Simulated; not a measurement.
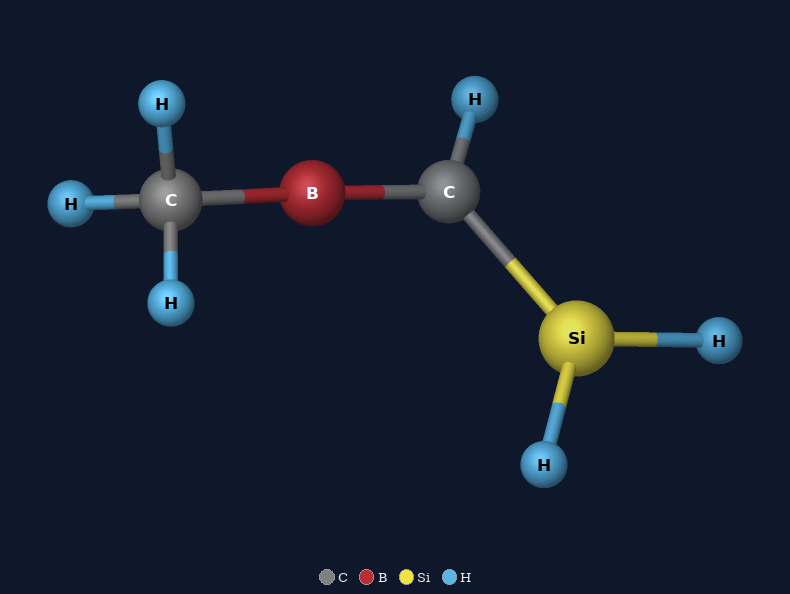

State: charge +1, singlet. The computed structure is the end point of a PBE0-D4/def2-TZVP optimisation. No frequency run is at hand to confirm it as a minimum. Level of theory: RKS B3LYP-D4/def2-TZVPP.

Computed properties:

The species is C2H6BSi(+).
- dispersion correction: −26.4 kJ/mol

Timing: the B3LYP-D4/def2-TZVPP run behind this (10 atoms in its input) took 2.8 s (wall time) on 2 threads of Arm Neoverse V1. The host was shared, so the time is rough. The program was a development build.
